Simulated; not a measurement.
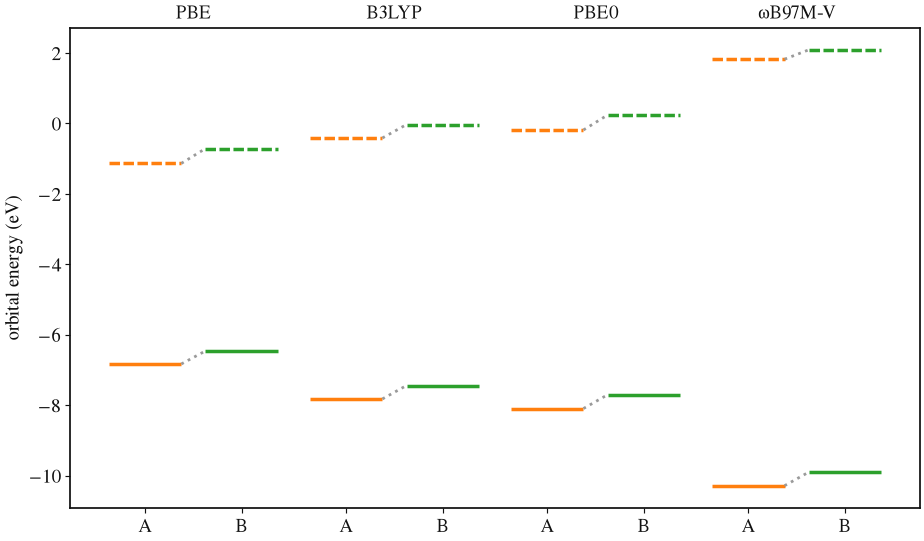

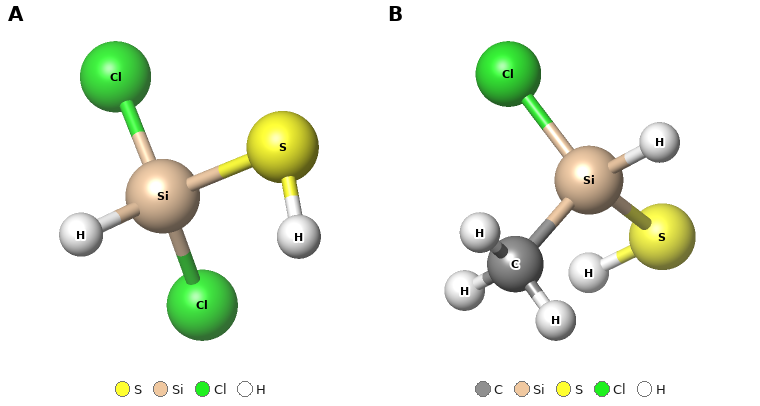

One change: A, SiH₂SCl₂ (SMILES S[SiH](Cl)Cl), becomes B, CH₅ClSSi (SMILES C[Si@@H](S)Cl). Cl on Si is replaced by CH₃. HOMO (solid) and LUMO (dashed) computed in def2-TZVPP at PBE0-D4/def2-TZVP geometries, both minima by their frequencies, gas phase. Empty levels above zero depend strongly on the basis.

**What does the change do to HOMO and LUMO?**

PBE: the HOMO rises by 0.37 eV, the LUMO rises by 0.42 eV, and the separation goes from 5.70 to 5.75 eV. B3LYP: the HOMO rises by 0.38 eV, the LUMO rises by 0.38 eV, and the separation goes from 7.41 to 7.41 eV. PBE0: the HOMO rises by 0.39 eV, the LUMO rises by 0.43 eV, and the separation goes from 7.91 to 7.94 eV. ωB97M-V: the HOMO rises by 0.38 eV, the LUMO rises by 0.27 eV, and the separation goes from 12.11 to 11.99 eV.

**Do the functionals agree on the effect?**

They agree on the direction for both levels; the HOMO shift lies between 0.37 and 0.39 eV and the LUMO shift between 0.27 and 0.43 eV, while the separations themselves differ by up to 6.4 eV between functionals.
